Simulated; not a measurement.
# Li2MgZrO4: one candidate structure

Aim: relax Li2MgZrO4 from this start, YBi2ClO4 type (P4/mmm, No. 123), and see where it ends.

Method: DFT PBE, scalar-relativistic, plane waves, PAW.

### Step 1. The starting structure

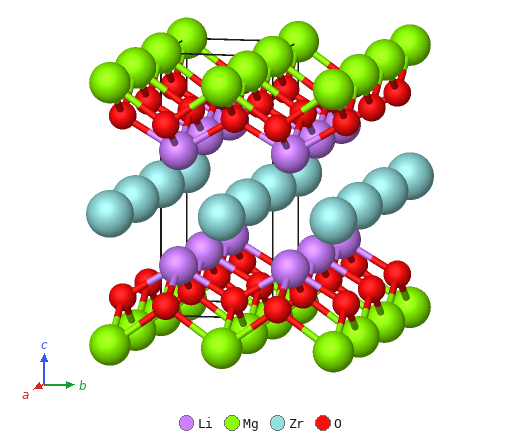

The starting structure, seen slightly off an axis (lithium purple, magnesium green, zirconium light teal, oxygen red). 3×2×1 cells are drawn. Atoms on the faces are drawn again on the opposite ones.

Coordinates:

```cif
data_structure
_symmetry_space_group_name_H-M 'P 1'
_symmetry_Int_Tables_number 1
_cell_length_a 3.2455
_cell_length_b 3.2455
_cell_length_c 7.4913
_cell_angle_alpha 90.000
_cell_angle_beta 90.000
_cell_angle_gamma 90.000
_cell_volume 78.91
loop_
_atom_site_label
_atom_site_type_symbol
_atom_site_fract_x
_atom_site_fract_y
_atom_site_fract_z
_atom_site_occupancy
Li1 Li 0.50000 0.50000 0.71930 1
Li2 Li 0.50000 0.50000 0.28070 1
Mg1 Mg 0.00000 0.00000 0.00000 1
Zr1 Zr 0.00000 0.00000 0.50000 1
O1 O 0.50000 0.00000 0.84600 1
O2 O 0.00000 0.50000 0.84600 1
O3 O 0.50000 0.00000 0.15400 1
O4 O 0.00000 0.50000 0.15400 1
```

### Step 2. A first look at the start

input.yaml reads:

```yaml
crystal:
  lattice:
    - [3.2454988926, 0.0, 0.0]
    - [0.0, 3.2454988926, 0.0]
    - [0.0, 0.0, 7.4912991092]
  atoms:
    - { symbol: Li, position: [0.5, 0.5, 0.7193] }
    - { symbol: Li, position: [0.5, 0.5, 0.2807] }
    - { symbol: Mg, position: [0.0, 0.0, 0.0] }
    - { symbol: Zr, position: [0.0, 0.0, 0.5] }
    - { symbol: O, position: [0.5, 0.0, 0.846] }
    - { symbol: O, position: [0.0, 0.5, 0.846] }
    - { symbol: O, position: [0.5, 0.0, 0.154] }
    - { symbol: O, position: [0.0, 0.5, 0.154] }
basis:
  ecutwfc: 420
kpoints:
  mp_grid: { grid: [6, 6, 4] }
hamiltonian:
  xc: pbe
scf:
  occupations: { method: gaussian, width: 0.1 }
  lower_state_search: "off"
output:
  forces: true
  stress: true
  eigenvalues: true
```

Command:

```
dft run input.yaml --threads 1 --pin off --max-ram 2560MiB --backend cpu --events-out ev --progress --plain --runs-dir out
```

What it wrote (excerpt; [...] marks lines left out):

```text
[...]
SCF converged after 10 iterations
Free energy (F): -8782.004093 eV
[...]
E sigma→0 (E₀):  -8781.991381 eV
Entropy (-TS):   -0.025424 eV (-3.178 meV/atom)
Fermi energy:    8.999089 eV
[...]
--- Forces (eV/Å), atoms counted from 1 ---
  atom   1  Li     0.00000000     0.00000000     1.54228668
  atom   2  Li     0.00000000     0.00000000    -1.54228668
  atom   3  Mg    -0.00000000     0.00000000     0.00000000
  atom   4  Zr    -0.00000000     0.00000000     0.00000000
  atom   5  O      0.00000000     0.00000000    -3.49053600
  atom   6  O      0.00000000     0.00000000    -3.49053600
  atom   7  O      0.00000000     0.00000000     3.49053600
  atom   8  O      0.00000000     0.00000000     3.49053600
[...]
--- Stress (GPa, compression-positive) ---
       26.638398       0.000000       0.000000
        0.000000      26.638398       0.000000
        0.000000       0.000000      -6.762611
  P = ⅓ Tr σ = 15.5047 GPa (155.047 kbar)
--- Band table (eV; the first three rows and the last of 30) ---
[...]
```

Wall time 8.8 s (1 thread of Arm Neoverse N1, shared host); peak memory 0.37 GiB.

The probe gives pressure 15.5 GPa, largest force 3.49 eV/Å, gap on this mesh none (metal). Stress or forces are large, so a loose relaxation on a coarse mesh comes first.

(Part 1 of 4 ends here.)
